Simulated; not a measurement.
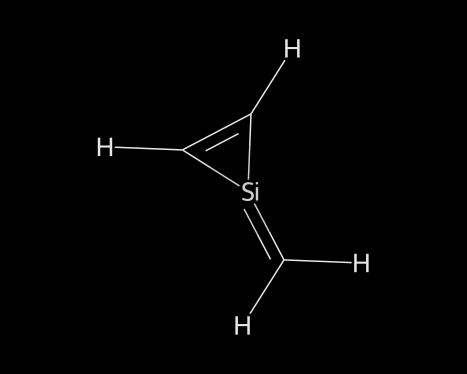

The drawing above gives the connectivity. Computed geometry: PBE0-D4/def2-TZVP optimisation. No frequency run is at hand to confirm it as a minimum.

What does the molecule look like in three dimensions?

It has 8 atoms: 3 carbon, 4 hydrogen and 1 silicon (C₃H₄Si). SMILES: `C=[si]1cc1`. Independent rings (smallest set): 1 of 3 members, 1 of them aromatic. The point group is C2v. All atoms lie on one plane. Coordination, clear cases only: 1 C trigonal planar.

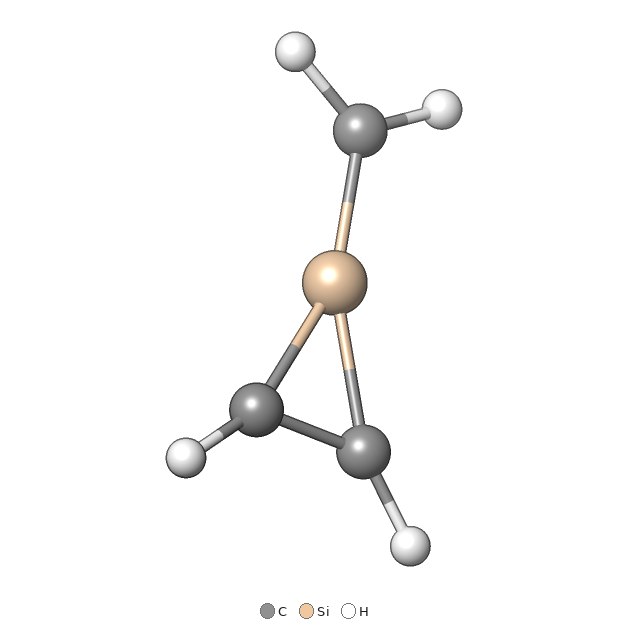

Cost: the PBE0-D4/def2-TZVP relaxation behind this (8 atoms in its input) needed 18 s of wall time on 2 threads of Arm Neoverse V2. The host was shared, so the time is rough. The program was a development build.
